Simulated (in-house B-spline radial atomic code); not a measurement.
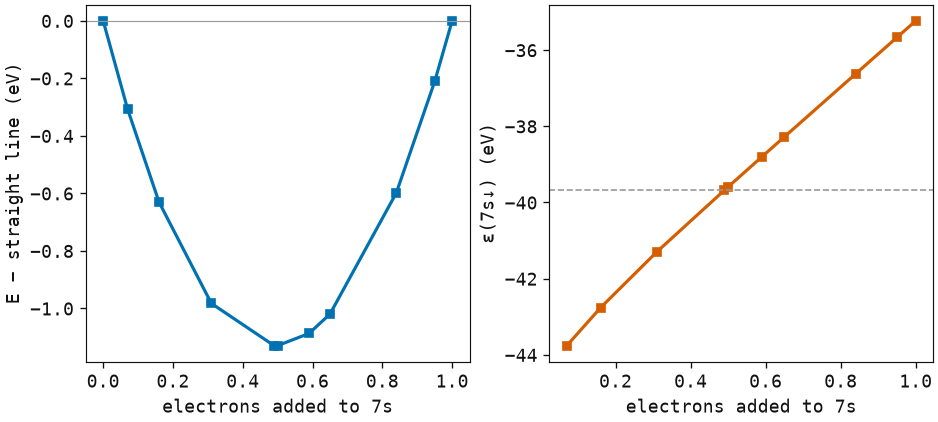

The occupation of the 7s shell is varied from Ds⁴⁺ ([Rn] 5f14 6d5 7s1 (high spin)) to Ds³⁺ ([Rn] 5f14 6d5 7s2 (high spin)), with spherical fractional occupations. The plot shows the total energy less the straight line between the end points, and the eigenvalue of 7s↓ (the dashed line is minus the energy to take the whole electron out). The values are computed.

**Was this Hartree-Fock or a semilocal functional, and how does the plot tell?**

It was a semilocal functional (LDA, GGA or meta-GGA): scalar-relativistic (spin-free one-electron X2C) PW91, spin-polarised, spherical fractional occupations, Fermi nucleus, basis-set limit, computed with an in-house B-spline radial code. The curve is convex (below the straight line), with the largest deviation among the points computed, −1.13 eV, at 0.49. The end points differ by 39.7 eV, the energy to take the electron out. The eigenvalue, which is the slope of the energy (Janak's theorem), moves from −43.8 eV at 0.07 to −35.2 eV at 1; for a straight line it would stay constant, and a parabola would sag by an eighth of this change, scaled to a whole electron, 1.15 eV. Convexity is the delocalisation error: fractional charges are too low in energy. For an s shell Hartree-Fock would as a rule bend the other way.

Run times: 11 timed runs behind this took 0.19 to 0.35 s of wall time each (median 0.21 s), on one thread (processor not recorded).
